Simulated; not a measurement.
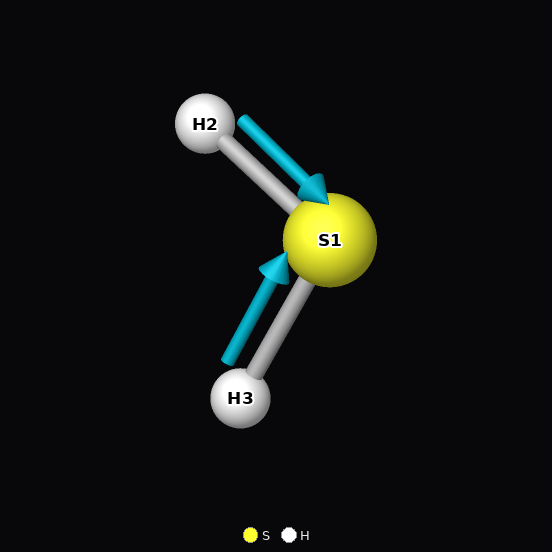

The arrows show one normal mode. Harmonic vibrations computed with RKS PBE0-D4/def2-TZVP at a stationary point of the same level.

Describe the motion.

Answer. Mostly in-phase stretching of 2 S–H bonds.

At what wavenumber does it lie?

Answer. 2724 cm⁻¹; it is mode 2 of 3 counted from the lowest.

Cost: the PBE0-D4/def2-TZVP vibrational analysis behind this (3 atoms in its input) took 1.2 s (wall time) on 4 threads (processor not recorded). The program was a development build.
